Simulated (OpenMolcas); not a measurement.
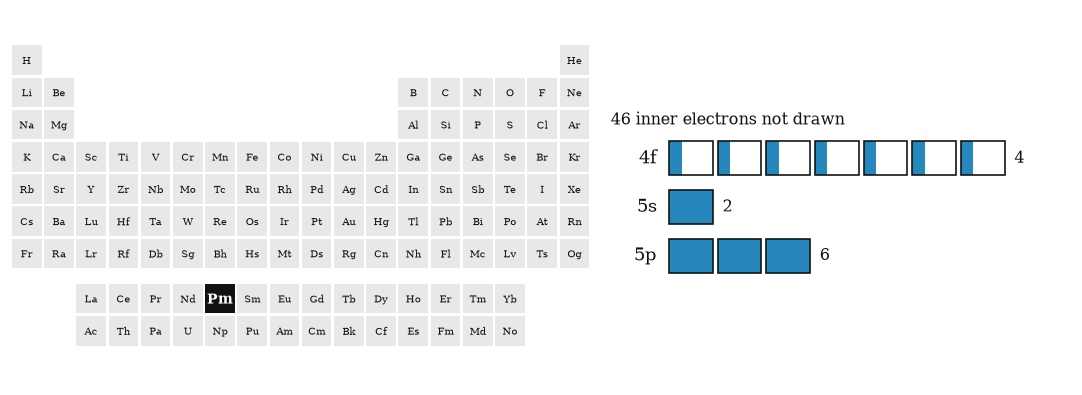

Left, the place of promethium in the periodic table; right, the outer shells of the leading configuration of the lowest level: a box for each of the 2l + 1 orbitals, shaded by the share of the shell that is filled, with the electron count at the right.

**Run report: Pm³⁺ complex, multiconfigurational calculation (part 1 of 2)**

Pm³⁺ with 8 ligands (F; cube, 2.54 Å), neutralised by 8 outer point charges of +0.62 e, whose field is part of the energies. Computed at this level: state-averaged CASSCF, active space 4 electrons in the shell 4f, basis ANO-RCC-VDZP on the metal and ANO-RCC-VDZP on the ligands, DKH2 scalar Hamiltonian, spin-orbit coupling by RASSI with atomic mean-field integrals (OpenMolcas).

### The input
```
&GATEWAY
Coord
9

Pm 0.0 0.0 0.0
F 1.466470 1.466470 1.466470
F 1.466470 1.466470 -1.466470
F 1.466470 -1.466470 1.466470
F 1.466470 -1.466470 -1.466470
F -1.466470 1.466470 1.466470
F -1.466470 1.466470 -1.466470
F -1.466470 -1.466470 1.466470
F -1.466470 -1.466470 -1.466470
Basis=Pm.ANO-RCC-VDZP,F.ANO-RCC-VDZP
Group=XYZ
NoMove
AngMom=0.0 0.0 0.0
AMFI
RICD
XField
4 Angstrom 0
2.852111 2.852111 2.852111 0.625000
2.852111 2.852111 -2.852111 0.625000
2.852111 -2.852111 2.852111 0.625000
2.852111 -2.852111 -2.852111 0.625000
&SEWARD
&RASSCF
FileOrb=start.orb
Symmetry=1
Spin=5
nActEl=4 0 0
Inactive=35 32
Ras2=0 7
CIRoot=35 35 1
SDav=35
CIMx=300
Iter=150 100
PrWF=0.3
OrbListing=Nothing
MaxOrb=0
LevShft=1.0
>>> COPY $Project.JobIph JOB001
&RASSCF
FileOrb=start.orb
Symmetry=1
Spin=3
nActEl=4 0 0
Inactive=35 32
Ras2=0 7
CIRoot=162 162 1
SDav=210
CIMx=300
Iter=150 100
PrWF=0.3
OrbListing=Nothing
MaxOrb=0
CIOnly
LevShft=1.0
>>> COPY $Project.JobIph JOB002
&RASSCF
FileOrb=start.orb
Symmetry=1
Spin=1
nActEl=4 0 0
Inactive=35 32
Ras2=0 7
CIRoot=162 162 1
SDav=196
CIMx=300
Iter=150 100
PrWF=0.3
OrbListing=Nothing
MaxOrb=0
CIOnly
LevShft=1.0
>>> COPY $Project.JobIph JOB003
&RASSI
NrOfJobIphs=3 33 106 31
1 2 3 4 5 6 7 8 9 10 11 12 13 14 15 16 17 18 19 20 21 22 23 24 25 26 27
28 29 30 31 32 33
1 2 3 4 5 6 7 8 9 10 11 12 13 14 15 16 17 18 19 20 21 22 23 24 25 26 27
28 29 30 31 32 33 34 35 36 37 38 39 40 41 42 43 44 45 46 47 48 49 50 51
52 53 54 55 56 57 58 59 60 61 62 63 64 65 66 67 68 69 70 71 72 73 74 75
76 77 78 79 80 81 82 83 84 85 86 87 88 89 90 91 92 93 94 95 96 97 98 99
100 101 102 103 104 105 106
1 2 3 4 5 6 7 8 9 10 11 12 13 14 15 16 17 18 19 20 21 22 23 24 25 26 27
28 29 30 31
IphNames
JOB001
JOB002
JOB003
EJob
SpinOrbit
DIPRint=1.0
SOCoupling=1000.0
Subsets=2
Property=9
'ANGMOM' 1 'ANGMOM' 2 'ANGMOM' 3 'MLTPL  1' 1 'MLTPL  1' 2 'MLTPL  1' 3
'AMFI' 1 'AMFI' 2 'AMFI' 3
SOProperty=3
'ANGMOM' 1 'ANGMOM' 2 'ANGMOM' 3
```

The file start.orb holds starting orbitals from an earlier step. A driver script formed the levels outside the program, from RASSI's spin-orbit matrix and the active-space energies, averaged over the components of each term or state.

Run as:
```bash
OMP_NUM_THREADS=1 MOLCAS_MEM=2457 MOLCAS_PROJECT=a pymolcas a.inp > a.log  # once for each step of the input, in one work folder
```

### The program's output (extracts)
```
--- SEWARD ---
Basis set label: PM.ANO-RCC...7S6P4D2F1G.

      Electronic valence basis set:
      ------------------
      Associated Effective Charge  61.000000 au
      Associated Actual Charge     61.000000 au
      Nuclear Model: Point charge

      Shell  nPrim  nBasis  Cartesian Spherical Contaminant
         s      25       7        X
         p      22       6        X
         d      15       4                 X
         f      11       2                 X
         g       4       1                 X
                  Relativistic Douglas-Kroll-Hess integrals:
                    - DKH order of Hamiltonian: 2
                    - DKH order of Properties : 0
                  Atomic mean-field integrals
--- RASSCF ---
Wave function specifications:
      -----------------------------

      Number of closed shell electrons         134
      Number of electrons in active shells       4
      Max number of holes in RAS1 space          0
      Max nr of electrons in RAS3 space          0
      Number of inactive orbitals               67
      Number of active orbitals                  7
      Number of secondary orbitals             106
      Spin quantum number                      2.0
      State symmetry                             1
Orbital specifications:
      -----------------------

      Symmetry species                           1   2
                                                ag  au
      Frozen orbitals                            0   0
      Inactive orbitals                         35  32
      Active orbitals                            0   7
      RAS1 orbitals                              0   0
      RAS2 orbitals                              0   7
      RAS3 orbitals                              0   0
      Secondary orbitals                        57  49
      Deleted orbitals                           0   0
      Number of basis functions                 92  88
      Number of CSFs                            35
      Number of root(s) required                35
      Iter CI   SX   CI       RASSCF       Energy    max ROT     max BLB   max BLB  Level Ln srch  Step   QN
          iter iter root      energy       change     param      element    value   shift minimum  type update
 Nr of preliminary CI iterations:   1
      Total energies have been shifted. Add               -10000.00 au
        1   1    9    0  -809.56420177    0.00E+00   5.76E-02   22  65 2 -3.64E-01*  0.91   0.00    SX    NO
        2   1   10    0  -810.61363303   -1.05E+00* -1.94E-02   17  56 2 -8.53E-02*  0.76   0.00    SX    NO
        3   1    9    0  -810.70580031   -9.22E-02*  6.21E-03   29  80 2  4.79E-02*  0.80   0.00    SX    NO
        4   1    9    0  -810.71829743   -1.25E-02* -3.75E-03   14  53 2  1.40E-02*  0.82   0.00    SX    NO
        5   1    8    0  -810.72204505   -3.75E-03* -4.89E-03   30  36 1 -7.22E-03*  0.82   2.40    LS   YES
        6   1    8    0  -810.72398053   -1.94E-03* -8.87E-04   12  49 2 -4.76E-03*  0.83   1.07    QN   YES
        7   1    8    0  -810.72427850   -2.98E-04* -6.61E-04   29  80 2 -3.27E-03*  0.83   1.76    LS   YES
        8   1    8    0  -810.72434614   -6.76E-05*  4.73E-04   14  53 2 -3.32E-03*  0.83   1.01    QN   YES
        9   1    7    0  -810.72439648   -5.03E-05*  2.32E-04   10  50 2 -6.27E-04*  0.83   1.37    QN   YES
       10   1    7    0  -810.72440713   -1.06E-05*  1.23E-04   29  80 2  5.00E-04*  0.83   1.34    QN   YES
       11   1    6    0  -810.72440937   -2.24E-06* -5.59E-05   14  53 2  2.54E-04*  0.83   1.31    QN   YES
       12   1    5    0  -810.72440969   -3.25E-07* -2.10E-05   11  48 2  5.56E-05   0.83   1.20    QN   YES
       13   1    5    0  -810.72440971   -2.06E-08* -3.15E-05   10  50 2  1.90E-05   0.83   2.50    LS   YES
       14   1    5    0  -810.72440969    2.90E-08* -1.87E-05   14  53 2 -7.57E-05   0.83   0.15    LS   YES
       15   1    5    0  -810.72440972   -2.99E-08* -7.46E-06   14  53 2 -3.76E-05   0.83   1.19    QN   YES
       16   1    4    0  -810.72440972   -9.11E-10  -1.63E-06   14  53 2 -7.01E-06   0.83   0.41    QN   YES
      Convergence after 16 iterations
       17   1    4    0  -810.72440972    8.82E-10  -1.63E-06   20  50 1 -1.27E-06   0.83   0.41    QN   YES
      Natural orbitals and occupation numbers for root  1
      sym 2:   0.230221   0.079357   0.997801   0.291595   0.708581   0.770867   0.921578
      Natural orbitals and occupation numbers for root  2
      sym 2:   0.968146   0.102403   0.250571   0.756243   0.217941   0.910948   0.793749
      Natural orbitals and occupation numbers for root  3
      sym 2:   0.919933   0.116659   0.783530   0.219578   0.226426   0.849226   0.884648
::    RASSCF root number  1 Total energy: -10810.79427563
::    RASSCF root number  2 Total energy: -10810.79427563
::    RASSCF root number  3 Total energy: -10810.79427563
::    RASSCF root number  4 Total energy: -10810.79401308
::    RASSCF root number  5 Total energy: -10810.79401308
::    RASSCF root number  6 Total energy: -10810.79275326
::    RASSCF root number  7 Total energy: -10810.79275326
::    RASSCF root number  8 Total energy: -10810.79275326
::    RASSCF root number  9 Total energy: -10810.79257401
::    RASSCF root number 10 Total energy: -10810.79257401
::    RASSCF root number 11 Total energy: -10810.79257401
::    RASSCF root number 12 Total energy: -10810.79256806
::    RASSCF root number 13 Total energy: -10810.79216644
::    RASSCF root number 14 Total energy: -10810.72470709
::    RASSCF root number 15 Total energy: -10810.72470709
::    RASSCF root number 16 Total energy: -10810.72470709
::    RASSCF root number 17 Total energy: -10810.72454123
::    RASSCF root number 18 Total energy: -10810.72454123
::    RASSCF root number 19 Total energy: -10810.72454123
::    RASSCF root number 20 Total energy: -10810.72444582
::    RASSCF root number 21 Total energy: -10810.72310384
::    RASSCF root number 22 Total energy: -10810.68617939
::    RASSCF root number 23 Total energy: -10810.68617939
::    RASSCF root number 24 Total energy: -10810.68617939
::    RASSCF root number 25 Total energy: -10810.68484219
::    RASSCF root number 26 Total energy: -10810.68457551
::    RASSCF root number 27 Total energy: -10810.68457551
::    RASSCF root number 28 Total energy: -10810.68457551
::    RASSCF root number 29 Total energy: -10810.68437934
::    RASSCF root number 30 Total energy: -10810.68437934
--- RASSCF ---
Wave function specifications:
      -----------------------------

      Number of closed shell electrons         134
      Number of electrons in active shells       4
      Max number of holes in RAS1 space          0
      Max nr of electrons in RAS3 space          0
      Number of inactive orbitals               67
      Number of active orbitals                  7
      Number of secondary orbitals             106
      Spin quantum number                      1.0
      State symmetry                             1
Orbital specifications:
      -----------------------

      Symmetry species                           1   2
                                                ag  au
      Frozen orbitals                            0   0
      Inactive orbitals                         35  32
      Active orbitals                            0   7
      RAS1 orbitals                              0   0
      RAS2 orbitals                              0   7
      RAS3 orbitals                              0   0
      Secondary orbitals                        57  49
      Deleted orbitals                           0   0
      Number of basis functions                 92  88
      Number of CSFs                           210
      Number of root(s) required               162
      Iter CI   SX   CI       RASSCF       Energy    max ROT     max BLB   max BLB  Level Ln srch  Step   QN
          iter iter root      energy       change     param      element    value   shift minimum  type update
 Nr of preliminary CI iterations:   1
        1   1    0    0-10810.63081937    0.00E+00   0.00E+00   36  43 2 -7.95E-03*  0.00   0.00    SX    NO
      Natural orbitals and occupation numbers for root  1
      sym 2:   0.556636   0.540618   0.601154   0.550223   0.568096   0.580139   0.603134
      Natural orbitals and occupation numbers for root  2
      sym 2:   0.574483   0.542759   0.550532   0.599412   0.553653   0.601844   0.577316
      Natural orbitals and occupation numbers for root  3
      sym 2:   0.603193   0.540726   0.568463   0.550186   0.556415   0.579958   0.601058
::    RASSCF root number  1 Total energy: -10810.71130241
::    RASSCF root number  2 Total energy: -10810.71130241
::    RASSCF root number  3 Total energy: -10810.71130241
::    RASSCF root number  4 Total energy: -10810.71126461
::    RASSCF root number  5 Total energy: -10810.71126461
::    RASSCF root number  6 Total energy: -10810.71125191
::    RASSCF root number  7 Total energy: -10810.71125191
::    RASSCF root number  8 Total energy: -10810.71125191
::    RASSCF root number  9 Total energy: -10810.71123431
::    RASSCF root number 10 Total energy: -10810.71105323
::    RASSCF root number 11 Total energy: -10810.71105323
::    RASSCF root number 12 Total energy: -10810.71105323
::    RASSCF root number 13 Total energy: -10810.71100011
::    RASSCF root number 14 Total energy: -10810.71100011
::    RASSCF root number 15 Total energy: -10810.71100011
::    RASSCF root number 16 Total energy: -10810.68914377
::    RASSCF root number 17 Total energy: -10810.68914377
::    RASSCF root number 18 Total energy: -10810.68914377
::    RASSCF root number 19 Total energy: -10810.68840462
::    RASSCF root number 20 Total energy: -10810.68840462
::    RASSCF root number 21 Total energy: -10810.68840462
::    RASSCF root number 22 Total energy: -10810.68794699
::    RASSCF root number 23 Total energy: -10810.68794699
::    RASSCF root number 24 Total energy: -10810.68760240
::    RASSCF root number 25 Total energy: -10810.68760240
::    RASSCF root number 26 Total energy: -10810.68760240
::    RASSCF root number 27 Total energy: -10810.68085093
::    RASSCF root number 28 Total energy: -10810.68003543
::    RASSCF root number 29 Total energy: -10810.68003543
::    RASSCF root number 30 Total energy: -10810.68003543
--- RASSCF ---
Wave function specifications:
      -----------------------------

      Number of closed shell electrons         134
      Number of electrons in active shells       4
      Max number of holes in RAS1 space          0
      Max nr of electrons in RAS3 space          0
      Number of inactive orbitals               67
      Number of active orbitals                  7
      Number of secondary orbitals             106
      Spin quantum number                      0.0
      State symmetry                             1
Orbital specifications:
      -----------------------

      Symmetry species                           1   2
                                                ag  au
      Frozen orbitals                            0   0
      Inactive orbitals                         35  32
      Active orbitals                            0   7
      RAS1 orbitals                              0   0
      RAS2 orbitals                              0   7
      RAS3 orbitals                              0   0
      Secondary orbitals                        57  49
      Deleted orbitals                           0   0
      Number of basis functions                 92  88
      Number of CSFs                           196
      Number of root(s) required               162
      Iter CI   SX   CI       RASSCF       Energy    max ROT     max BLB   max BLB  Level Ln srch  Step   QN
          iter iter root      energy       change     param      element    value   shift minimum  type update
 Nr of preliminary CI iterations:   1
        1   1    0    0-10810.56142137    0.00E+00   0.00E+00   36  43 2 -1.35E-02*  0.00   0.00    SX    NO
      Natural orbitals and occupation numbers for root  1
      sym 2:   0.737108   0.274235   0.314366   0.650588   0.368262   0.893276   0.762165
      Natural orbitals and occupation numbers for root  2
      sym 2:   0.857944   0.274235   0.574426   0.238263   0.520507   0.701717   0.832909
      Natural orbitals and occupation numbers for root  3
      sym 2:   0.842079   0.250943   0.235008   0.606078   0.501105   0.840552   0.724235
::    RASSCF root number  1 Total energy: -10810.66176254
::    RASSCF root number  2 Total energy: -10810.66176254
::    RASSCF root number  3 Total energy: -10810.66173003
::    RASSCF root number  4 Total energy: -10810.66173003
::    RASSCF root number  5 Total energy: -10810.66173003
::    RASSCF root number  6 Total energy: -10810.66110713
::    RASSCF root number  7 Total energy: -10810.66110713
::    RASSCF root number  8 Total energy: -10810.66110713
::    RASSCF root number  9 Total energy: -10810.66096016
::    RASSCF root number 10 Total energy: -10810.66075759
::    RASSCF root number 11 Total energy: -10810.66075759
::    RASSCF root number 12 Total energy: -10810.66075759
::    RASSCF root number 13 Total energy: -10810.66058307
::    RASSCF root number 14 Total energy: -10810.66058307
::    RASSCF root number 15 Total energy: -10810.66019937
::    RASSCF root number 16 Total energy: -10810.66019937
::    RASSCF root number 17 Total energy: -10810.66019937
::    RASSCF root number 18 Total energy: -10810.64609055
::    RASSCF root number 19 Total energy: -10810.64609055
::    RASSCF root number 20 Total energy: -10810.64609055
::    RASSCF root number 21 Total energy: -10810.64601444
::    RASSCF root number 22 Total energy: -10810.64601444
::    RASSCF root number 23 Total energy: -10810.63541944
::    RASSCF root number 24 Total energy: -10810.63517444
::    RASSCF root number 25 Total energy: -10810.63517444
::    RASSCF root number 26 Total energy: -10810.63517444
::    RASSCF root number 27 Total energy: -10810.63501018
::    RASSCF root number 28 Total energy: -10810.63501018
::    RASSCF root number 29 Total energy: -10810.63316294
::    RASSCF root number 30 Total energy: -10810.63316294
```

(Continued in part 2.) Outcome of the run: converged.

Cost: the OpenMolcas run behind this (9 atoms in its input) needed 2.2 min on one thread of Arm Neoverse V1. The host was shared with other jobs, which can slow a run.
